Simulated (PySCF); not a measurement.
**C3H7FO (SMILES COC(C)F) at 5 levels**

We compute a comparison of 5 runs (HF/3-21G, HF/6-31G, BLYP/6-31+G*, r2SCAN/pcseg-1, PBE0/6-311G**) of C3H7FO. 

The calculation is run with PySCF 2.14.0.

### 1 Starting point

The species is C3H7FO (12 atoms), meant as a singlet with charge 0. As SMILES, `COC(C)F`. The coordinates come from a PBE0-D4/def2-TZVP relaxation. This is one conformer, not always the lowest.

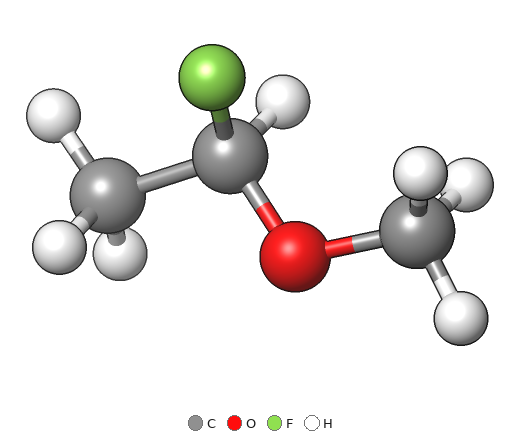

The structure, seen from a chosen angle (carbon grey, oxygen red, fluorine green, hydrogen white).

### 2 Energy and gradient at HF/3-21G (run 1)

input.py reads:

```python
from pyscf import gto

mol = gto.M(
    atom='''
C     -1.782000     0.551800    -0.021300
O     -0.431900     0.559200    -0.434200
C      0.370400    -0.304400     0.262900
C      1.734100    -0.335000    -0.360300
F      0.487000     0.124200     1.583400
H     -2.326200     1.202600    -0.704100
H     -2.202500    -0.460300    -0.076900
H     -1.887500     0.927400     0.999900
H     -0.091800    -1.301500     0.327900
H      2.145300     0.675100    -0.381200
H      1.667700    -0.713400    -1.381000
H      2.394100    -0.980800     0.218900
''',
    verbose=4,
    basis='3-21g',
    max_memory=1860,
)

hf = mol.RHF()
hf.conv_tol = 1e-10
hf.kernel()
if not hf.converged:
    hf = hf.newton().run(hf.mo_coeff, hf.mo_occ)

e_final = hf.e_tot
print('E(%s) = %.9f' % ('HF', e_final))
grad = hf.nuc_grad_method().kernel()
dip = hf.dip_moment()
pop, q = hf.mulliken_pop()
```

The run is started by

```bash
OMP_NUM_THREADS=1 python input.py
```

Log:

```text
PySCF version 2.14.0

[... 66 lines left out ...]
converged SCF energy = -290.372533401864
[... 12 lines left out ...]
Dipole moment(X, Y, Z, Debye): -0.98105, -1.36973, -0.84052
[... 33 lines left out ...]
pop of  3 C 2pz           0.55519
pop of  3 C 3px           0.36980
pop of  3 C 3py           0.59521
pop of  3 C 3pz           0.52971
pop of  4 F 1s            1.98530
pop of  4 F 2s            0.44285
pop of  4 F 3s            1.56183
pop of  4 F 2px           0.89510
pop of  4 F 2py           0.87348
pop of  4 F 2pz           0.68910
pop of  4 F 3px           1.04043
pop of  4 F 3py           1.02274
pop of  4 F 3pz           0.91067
pop of  5 H 1s            0.47937
pop of  5 H 2s            0.29910
pop of  6 H 1s            0.47923
pop of  6 H 2s            0.33926
pop of  7 H 1s            0.47887
pop of  7 H 2s            0.30750
pop of  8 H 1s            0.49519
pop of  8 H 2s            0.32293
pop of  9 H 1s            0.46227
pop of  9 H 2s            0.29604
pop of  10 H 1s           0.46562
pop of  10 H 2s           0.31672
pop of  11 H 1s           0.46671
pop of  11 H 2s           0.31648
 ** Mulliken atomic charges  **
charge of    0C =     -0.26402
charge of    1O =     -0.68659
charge of    2C =      0.53867
charge of    3C =     -0.64128
charge of    4F =     -0.42150
charge of    5H =      0.22153
charge of    6H =      0.18151
charge of    7H =      0.21363
charge of    8H =      0.18188
charge of    9H =      0.24169
charge of   10H =      0.21766
charge of   11H =      0.21682
```

Wall time 2.8 s (1 thread of Intel Xeon at 2.70GHz, shared host); peak memory 0.13 GiB.

### 3 Energy and forces at HF/6-31G (run 2)

input.py reads:

```python
# COC(C)F
import pyscf.grad
from pyscf import gto, scf

mol = gto.Mole()
mol.atom = [
    ('C', (-1.782000, 0.551800, -0.021300)),
    ('O', (-0.431900, 0.559200, -0.434200)),
    ('C', (0.370400, -0.304400, 0.262900)),
    ('C', (1.734100, -0.335000, -0.360300)),
    ('F', (0.487000, 0.124200, 1.583400)),
    ('H', (-2.326200, 1.202600, -0.704100)),
    ('H', (-2.202500, -0.460300, -0.076900)),
    ('H', (-1.887500, 0.927400, 0.999900)),
    ('H', (-0.091800, -1.301500, 0.327900)),
    ('H', (2.145300, 0.675100, -0.381200)),
    ('H', (1.667700, -0.713400, -1.381000)),
    ('H', (2.394100, -0.980800, 0.218900)),
]
mol.verbose = 4
mol.basis = '6-31g'
mol.max_memory = 1860
mol.build()

hf = scf.RHF(mol)
hf.conv_tol = 1e-10
hf.kernel()
if not hf.converged:
    hf = hf.newton().run(hf.mo_coeff, hf.mo_occ)

e_tot = hf.e_tot
print('E = %.10f Eh' % e_tot)
grad = hf.Gradients().kernel()
hf.analyze()
```

The run is started by

```bash
OMP_NUM_THREADS=1 python input.py
```

Log:

```text
PySCF version 2.14.0

[... 84 lines left out ...]
Two-electron Coulomb Energy =          339.550481423000804
[... 7 lines left out ...]
MO #5   energy= -11.2273393656481  occ= 2
[... 5 lines left out ...]
MO #11  energy= -0.732466047792408 occ= 2
[... 5 lines left out ...]
MO #17  energy= -0.55051350713853  occ= 2
[... 5 lines left out ...]
MO #23  energy= 0.26110994524771   occ= 0
[... 5 lines left out ...]
MO #29  energy= 0.336610994844937  occ= 0
[... 5 lines left out ...]
MO #35  energy= 0.772971424440733  occ= 0
[... 5 lines left out ...]
MO #41  energy= 1.01611217449608   occ= 0
[... 5 lines left out ...]
MO #47  energy= 1.22052666355899   occ= 0
[... 5 lines left out ...]
MO #53  energy= 1.56207092348337   occ= 0
[... 5 lines left out ...]
MO #59  energy= 2.58704653160154   occ= 0
[... 35 lines left out ...]
pop of  3 C 3px           0.00602
pop of  3 C 3py           0.00302
pop of  3 C 3pz           0.00462
pop of  4 F 1s            1.99999
pop of  4 F 2s            1.86338
pop of  4 F 3s            0.00342
pop of  4 F 2px           1.97028
pop of  4 F 2py           1.93125
pop of  4 F 2pz           1.60388
pop of  4 F 3px           0.00265
pop of  4 F 3py           0.00238
pop of  4 F 3pz           0.00114
pop of  5 H 1s            0.86648
pop of  5 H 2s            0.00952
pop of  6 H 1s            0.90134
pop of  6 H 2s            0.00787
pop of  7 H 1s            0.87826
pop of  7 H 2s            0.00975
pop of  8 H 1s            0.89889
pop of  8 H 2s            0.01015
pop of  9 H 1s            0.86862
pop of  9 H 2s            0.00912
pop of  10 H 1s           0.87774
pop of  10 H 2s           0.00793
pop of  11 H 1s           0.88144
pop of  11 H 2s           0.00787
 ** Mulliken atomic charges  **
charge of    0C =     -0.08096
charge of    1O =     -0.42572
charge of    2C =      0.41729
charge of    3C =     -0.29728
charge of    4F =     -0.37837
charge of    5H =      0.12400
charge of    6H =      0.09079
charge of    7H =      0.11199
charge of    8H =      0.09096
charge of    9H =      0.12226
charge of   10H =      0.11434
charge of   11H =      0.11070
Dipole moment(X, Y, Z, Debye): -1.04645, -1.55451, -0.96487
```

Run time: 6.3 s. Hardware: 1 thread of Intel Xeon at 2.70GHz, shared host; peak memory 0.13 GiB.

### 4 Energy and forces at BLYP/6-31+G(d) (spherical functions) (run 3)

calc.py reads:

```python
import pyscf.grad
from pyscf import gto, dft

molecule = gto.M(
    atom='''
C   -1.782000   0.551800  -0.021300
O   -0.431900   0.559200  -0.434200
C    0.370400  -0.304400   0.262900
C    1.734100  -0.335000  -0.360300
F    0.487000   0.124200   1.583400
H   -2.326200   1.202600  -0.704100
H   -2.202500  -0.460300  -0.076900
H   -1.887500   0.927400   0.999900
H   -0.091800  -1.301500   0.327900
H    2.145300   0.675100  -0.381200
H    1.667700  -0.713400  -1.381000
H    2.394100  -0.980800   0.218900
''',
    spin=0,
    max_memory=1860,
    verbose=3,
    charge=0,
    basis='6-31+g*',
)

mf = dft.RKS(molecule, xc='blyp')
mf.grids.level = 5
mf.conv_tol = 1e-10
mf.kernel()
if not mf.converged:
    mf = mf.newton().run(mf.mo_coeff, mf.mo_occ)

e_final = mf.e_tot
print('E = %.10f Eh' % e_final)
grad = mf.Gradients().kernel()
mf.analyze()
```

The run is started by

```bash
OMP_NUM_THREADS=1 python calc.py
```

Log:

```text
converged SCF energy = -293.505749795138
[... 14 lines left out ...]
MO #5   energy= -9.91685642547152  occ= 2
[... 8 lines left out ...]
MO #14  energy= -0.39288548073114  occ= 2
[... 8 lines left out ...]
MO #23  energy= 0.00842965233354409 occ= 0
[... 8 lines left out ...]
MO #32  energy= 0.120305652053133  occ= 0
[... 8 lines left out ...]
MO #41  energy= 0.228796962323951  occ= 0
[... 8 lines left out ...]
MO #50  energy= 0.350853556728108  occ= 0
[... 8 lines left out ...]
MO #59  energy= 0.718077921101473  occ= 0
[... 8 lines left out ...]
MO #68  energy= 1.05054741711968   occ= 0
[... 8 lines left out ...]
MO #77  energy= 1.46679512137296   occ= 0
[... 8 lines left out ...]
MO #86  energy= 1.89205696386679   occ= 0
[... 8 lines left out ...]
MO #95  energy= 2.20243839274026   occ= 0
[... 8 lines left out ...]
MO #104 energy= 3.0720554908801    occ= 0
[... 13 lines left out ...]
Dipole moment(X, Y, Z, Debye): -0.76071, -1.07550, -0.92927
```

Wall time 61 s (1 thread of Intel Xeon at 2.70GHz, shared host); peak memory 1.1 GiB.

Run 4 isn't shown in full; the table further down has it.

### 5 Energy and gradient at PBE0/6-311G(d,p) (run 5)

input.py reads:

```python
# COC(C)F
from pyscf import gto, dft

mol = gto.M(
    atom='''
C     -3.367492     1.042751    -0.040251
O     -0.816173     1.056735    -0.820519
C      0.699955    -0.575233     0.496809
C      3.276974    -0.633058    -0.680868
F      0.920297     0.234704     2.992192
H     -4.395881     2.272585    -1.330556
H     -4.162122    -0.869841    -0.145320
H     -3.566858     1.752532     1.889537
H     -0.173477    -2.459479     0.619641
H      4.054029     1.275754    -0.720364
H      3.151496    -1.348131    -2.609712
H      4.524193    -1.853443     0.413661
''',
    unit='bohr',
    charge=0,
    spin=0,
    basis='6-311g**',
    max_memory=1860,
    verbose=4,
)

mf = dft.RKS(mol)
mf.xc = 'pbe0'
mf.grids.level = 5
mf.conv_tol = 1e-10
mf.kernel()
if not mf.converged:
    mf = mf.newton().run(mf.mo_coeff, mf.mo_occ)

etot = mf.e_tot
print('Final energy', etot)
grad = mf.nuc_grad_method().kernel()
dip = mf.dip_moment()
pop, q = mf.mulliken_pop()
```

The run is started by

```bash
OMP_NUM_THREADS=1 python input.py
```

Log:

```text
PySCF version 2.14.0

[... 79 lines left out ...]
converged SCF energy = -293.351381726505
Final energy -293.35138172650477
[... 12 lines left out ...]
Dipole moment(X, Y, Z, Debye): -0.76889, -1.04442, -0.85568
[... 106 lines left out ...]
pop of  7 H 2px           0.00287
pop of  7 H 2py           0.00609
pop of  7 H 2pz           0.01316
pop of  8 H 1s            0.27462
pop of  8 H 2s            0.51204
pop of  8 H 3s            0.10473
pop of  8 H 2px           0.00496
pop of  8 H 2py           0.01255
pop of  8 H 2pz           0.00217
pop of  9 H 1s            0.26837
pop of  9 H 2s            0.46579
pop of  9 H 3s            0.10245
pop of  9 H 2px           0.00606
pop of  9 H 2py           0.01230
pop of  9 H 2pz           0.00519
pop of  10 H 1s           0.26849
pop of  10 H 2s           0.47695
pop of  10 H 3s           0.10079
pop of  10 H 2px          0.00493
pop of  10 H 2py          0.00616
pop of  10 H 2pz          0.01247
pop of  11 H 1s           0.26896
pop of  11 H 2s           0.47683
pop of  11 H 3s           0.09771
pop of  11 H 2px          0.00814
pop of  11 H 2py          0.00798
pop of  11 H 2pz          0.00733
 ** Mulliken atomic charges  **
charge of    0C =     -0.16199
charge of    1O =     -0.33503
charge of    2C =      0.27088
charge of    3C =     -0.34682
charge of    4F =     -0.28576
charge of    5H =      0.13082
charge of    6H =      0.10498
charge of    7H =      0.13090
charge of    8H =      0.08892
charge of    9H =      0.13985
charge of   10H =      0.13021
charge of   11H =      0.13304
```

Run time: 63 s. Hardware: 1 thread of Intel Xeon at 2.70GHz, shared host; peak memory 1.5 GiB.

### 6 All runs side by side

| run | level | integration grid | energy (Eh) | dipole moment (D) | HOMO energy (eV) | LUMO energy (eV) | wall time |
| --- | --- | --- | --- | --- | --- | --- | --- |
| 1 | HF/3-21G | – | -290.372533 | 1.88 | -12.12 | 7.29 | 2.8 s |
| 2 | HF/6-31G | – | -291.858760 | 2.11 | -12.41 | 6.39 | 6.3 s |
| 3 | BLYP/6-31+G* (spherical functions) | 5 | -293.505750 | 1.61 | -6.61 | -0.06 | 61 s |
| 4 | r2SCAN/pcseg-1 | 5 | -293.374337 | 1.61 | -6.99 | 1.51 | 75 s |
| 5 | PBE0/6-311G** | 5 | -293.351382 | 1.55 | -8.18 | 1.64 | 63 s |

### 7 Outcome

```
                       quantity          value
            run 5: total energy  -293.35138 Eh
           run 5: dipole moment         1.55 D
             run 5: HOMO energy       -8.18 eV
             run 5: LUMO energy        1.64 eV
           run 5: HOMO–LUMO gap        9.82 eV
run 5: largest force on an atom     0.119 eV/Å
```

In words: The dipole moment (its size) runs from 1.55 D (PBE0/6-311G**) to 2.11 D (HF/6-31G). The two ends differ in method and basis. The HOMO–LUMO gap runs from 6.55 eV (BLYP/6-31+G*) to 19.42 eV (HF/3-21G). Totals of different functionals can't be ranked against each other. All runs together took 3.5 min, the longest 75 s.
